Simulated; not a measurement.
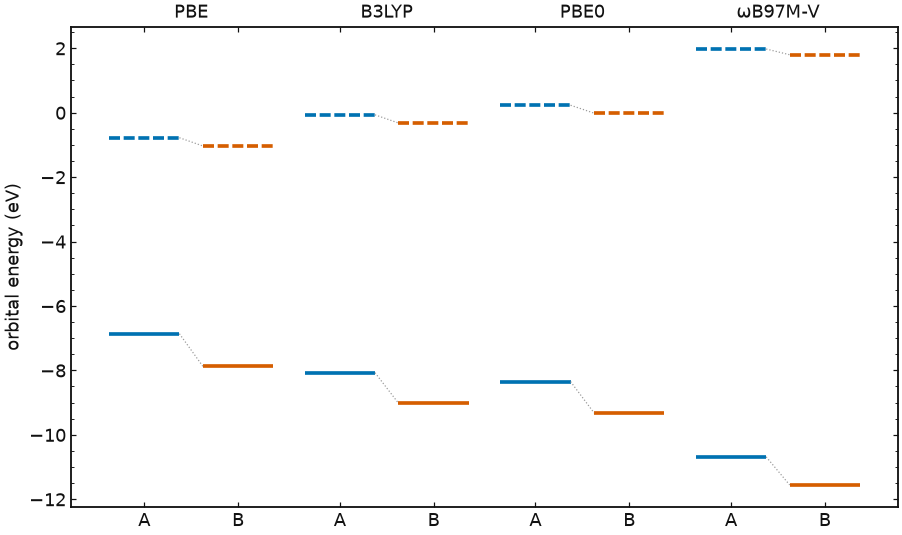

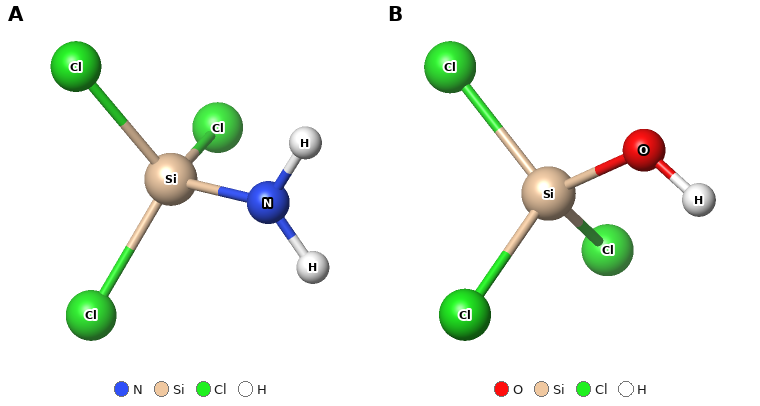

One change: A, SiNH₂Cl₃ (SMILES N[Si](Cl)(Cl)Cl), becomes B, SiHOCl₃ (SMILES O[Si](Cl)(Cl)Cl). NH₂ on Si is replaced by OH. HOMO (solid) and LUMO (dashed) computed in def2-TZVPP at PBE0-D4/def2-TZVP geometries, both minima by their frequencies, gas phase. Empty levels above zero depend strongly on the basis.

Question: What does the change do to HOMO and LUMO?

Answer: PBE: the HOMO falls by 1.01 eV, the LUMO falls by 0.26 eV, and the separation goes from 6.08 to 6.84 eV. B3LYP: the HOMO falls by 0.95 eV, the LUMO falls by 0.25 eV, and the separation goes from 8.00 to 8.70 eV. PBE0: the HOMO falls by 0.97 eV, the LUMO falls by 0.25 eV, and the separation goes from 8.58 to 9.30 eV. ωB97M-V: the HOMO falls by 0.87 eV, the LUMO falls by 0.18 eV, and the separation goes from 12.66 to 13.35 eV.

Question: Do the functionals agree on the effect?

Answer: They agree on the direction for both levels; the HOMO shift lies between −1.01 and −0.87 eV and the LUMO shift between −0.26 and −0.18 eV, while the separations themselves differ by up to 6.6 eV between functionals.
